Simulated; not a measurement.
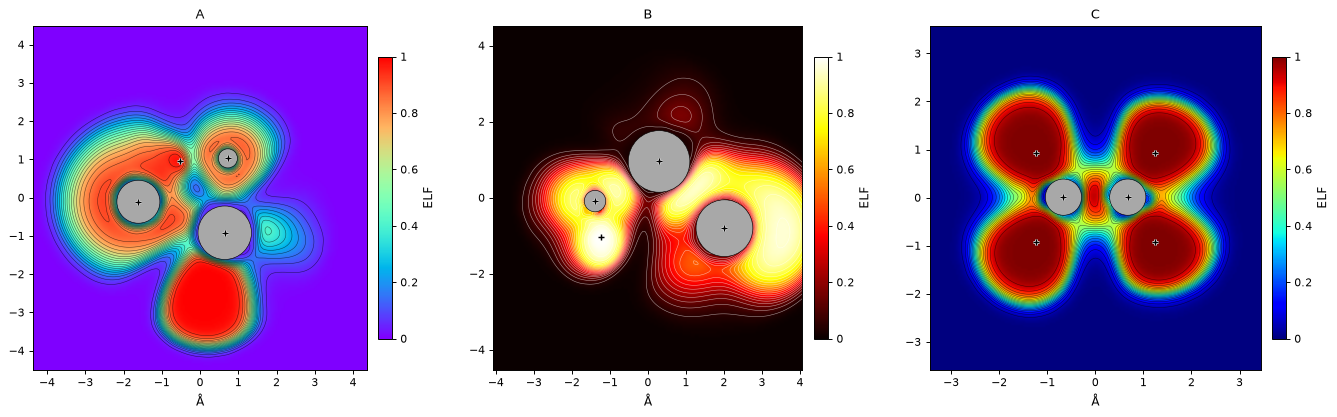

The electron localisation function of 3 systems, each on a plane through atoms (crosses mark nuclei in the plane; grey discs cover the cores).

Computed with RKS PBE0-D4/def2-TZVPP.

System 1: AlAsH₆O₃, the plane of atoms O2, Al1 and As6. The product side of a reaction path; geometry: PBE0-D4/def2-TZVP.

```yaml
atoms:
  - { symbol: Al, position_ang: [0.0009, -0.3657, 0.4872] }
  - { symbol: O, position_ang: [0.7466, -0.3576, -1.3483] }
  - { symbol: O, position_ang: [1.6261, -0.2046, 1.0464] }
  - { symbol: O, position_ang: [-0.7473, -1.8719, 0.7683] }
  - { symbol: H, position_ang: [0.4865, 0.4231, -1.8520] }
  - { symbol: As, position_ang: [-1.4221, 1.6386, 0.4967] }
  - { symbol: H, position_ang: [1.6890, -0.2751, -1.1256] }
  - { symbol: H, position_ang: [1.9357, -0.5828, 1.8665] }
  - { symbol: H, position_ang: [-1.6933, -1.9964, 0.7537] }
  - { symbol: H, position_ang: [-2.1905, 1.1648, -0.7356] }
  - { symbol: H, position_ang: [-0.4316, 2.4276, -0.3572] }
```

System 2: H₅OSSi···F, the plane of atoms Si1, S7 and H6. A transition-state structure; geometry: PBE0-D4/def2-TZVP.

```xyz
9

Si   -0.7170   -0.1112    0.0259
F     0.5687    0.6353   -1.2312
H    -1.4620   -0.6277   -1.1420
H    -1.2733   -0.8022    1.2216
O    -0.8885    1.4156    0.6002
H     1.3270   -0.2914   -0.8150
S     1.2488   -1.4829    0.1160
H    -0.5294    2.1003    0.0304
H     1.7258   -0.8358    1.1941
```

System 3: AlCl₂H···C₂H₄, the plane of atoms C2, C3 and H9. The product side of a reaction path; geometry: PBE0-D4/def2-TZVP.

| atom | x (Å) | y (Å) | z (Å) |
| --- | --- | --- | --- |
| Al | -0.7659 | -1.1290 | -0.2317 |
| C | 0.5097 | 0.8873 | 0.7434 |
| C | 0.7072 | 0.8548 | -0.5787 |
| H | -0.6078 | -1.2953 | -1.7879 |
| Cl | -2.6022 | -0.3893 | 0.5070 |
| Cl | 0.2902 | -2.4619 | 1.0224 |
| H | 1.1774 | 0.3754 | 1.4267 |
| H | -0.3189 | 1.4353 | 1.1770 |
| H | 0.0580 | 1.3908 | -1.2636 |
| H | 1.5525 | 0.3320 | -1.0144 |

> Which map belongs to which system?

Panel A is system 2, H₅OSSi···F: the plane holds Si, F, H and S. F2···H6 (1.27 Å): the ELF climbs to about 0.90 towards the hydrogen, whose own shell it is. Panel B is system 1, AlAsH₆O₃: the plane holds Al, O, H and As. Al–As (2.46 Å): the ELF peaks at about 0.95 between the atoms: a covalent bond. Panel C is system 3, AlCl₂H···C₂H₄: the plane holds C and H. C–C (1.34 Å): the ELF peaks at about 0.95 between the atoms (a short, multiple covalent bond).

Timing: 3 timed runs behind this (PBE0-D4/def2-TZVPP; inputs of 9 to 11 atoms) needed 4.7 to 6 s of wall time each, on 4 to 8 threads of Intel Xeon at 2.5 GHz. Launch command of the longest: `dft run in.yaml --threads 4 --pin off --events-out ev --progress --plain --max-ram 9574MiB`. The hosts were shared with other jobs. The program was a development build.
